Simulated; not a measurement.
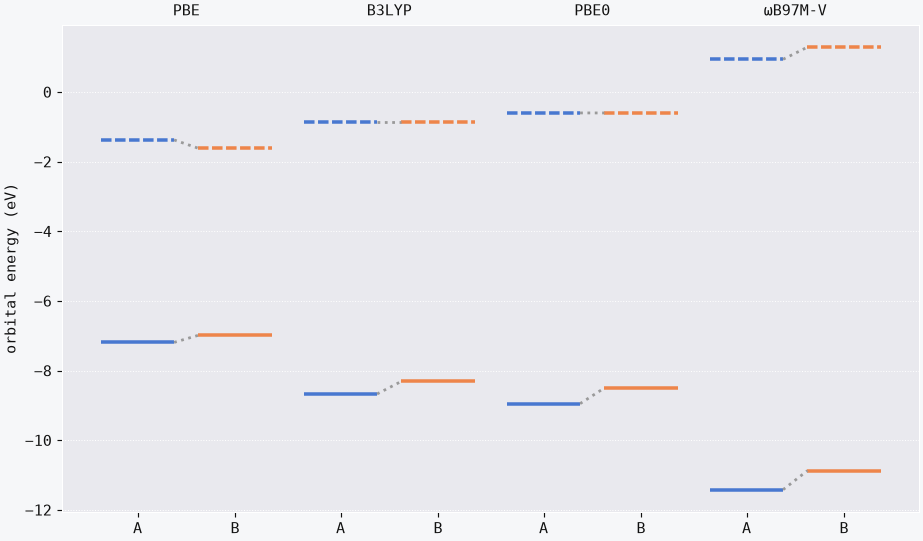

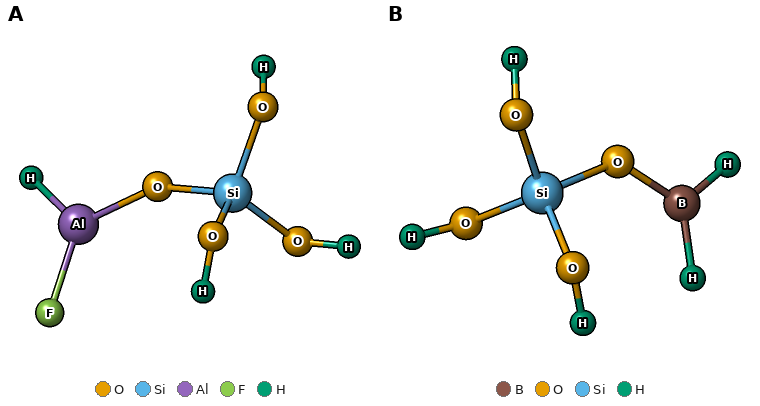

One change: A, AlSiH₄O₄F (SMILES O[Si](O)(O)[O][AlH][F]), becomes B, BSiH₅O₄ (SMILES BO[Si](O)(O)O). AlHF (bound through Al) on O is replaced by BH₂. HOMO (solid) and LUMO (dashed) computed in def2-TZVPP at PBE0-D4/def2-TZVP geometries, both minima by their frequencies, gas phase. Empty levels above zero depend strongly on the basis.

What does the change do to HOMO and LUMO?

PBE: the HOMO rises by 0.21 eV, the LUMO falls by 0.24 eV, and the separation goes from 5.82 to 5.37 eV. B3LYP: the HOMO rises by 0.36 eV, the LUMO hardly moves, and the separation goes from 7.81 to 7.45 eV. PBE0: the HOMO rises by 0.45 eV, the LUMO hardly moves, and the separation goes from 8.35 to 7.90 eV. ωB97M-V: the HOMO rises by 0.55 eV, the LUMO rises by 0.35 eV, and the separation goes from 12.36 to 12.16 eV.

Do the functionals agree on the effect?

Not on every direction; the HOMO shift lies between 0.21 and 0.55 eV and the LUMO shift between −0.24 and 0.35 eV, while the separations themselves differ by up to 6.8 eV between functionals.

Note: one conformer of each flexible molecule.
